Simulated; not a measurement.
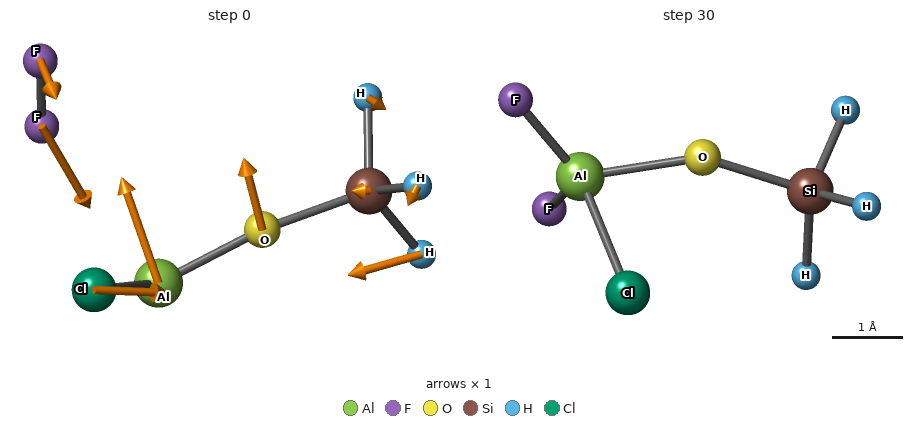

The structure of AlSiH3OClF2 (multiplicity 2) before (left) and after (right) a relaxation, at one scale. The orange arrows give the displacements, at their true length.

Style: ball-and-stick. Shown at a tilt.

The run was meant to prepare an end point of a later path (reaction) calculation, from a guessed geometry; whether the relaxed structure still is that end point isn't judged here.

Theory: UKS PBE0-D4/def2-SVP. Settings: collinear spin; force threshold 0.03 eV/Å; at most 50 steps.

Summarise the run.

The largest moves after the best rigid fit, 1.64 Å, are those of Al and F atoms. By element the largest moves are Al 1.64 Å, F 1.63 Å, Cl 1.21 Å, O 1.14 Å, H 1.13 Å, Si 0.29 Å. Near-neighbour distances that change, for instance: Al–F 3.651 → 1.654 Å, F–F 1.292 → 2.847 Å, Al–F 2.887 → 1.656 Å, Al–O 1.695 → 1.799 Å. New bonds form, among them: Al–F (2.89 → 1.66 Å), Al–F (3.65 → 1.65 Å). Bonds break, among them: F–F (1.29 → 2.85 Å). Among the angles between lasting bonds that change: O–Al–Cl 118.8° → 75.9°, Al–O–Si 172.1° → 146.6°, O–Si–H 110.2° → 103.1°. Over 30 geometry steps the energy falls by 733.3 kJ/mol. Largest force component: 3.9 eV/Å at the start, 0.016 eV/Å at the end.

Limits of the set-up: the start holds two separate molecules, 2.9 Å apart at their closest, whose relative position is a soft coordinate.

A run of the PBE0-D4/def2-SVP relaxation behind this (9 atoms in its input) needed 2.4 min of wall time on 4 threads of Arm Neoverse V2, with a peak memory of 0.4 GiB. Command: `dft run input.yaml --threads 4 --pin off --max-ram 5120MiB --backend cpu --events-out ev --progress --plain --runs-dir out`. The host was shared with other jobs. The program was a development build.
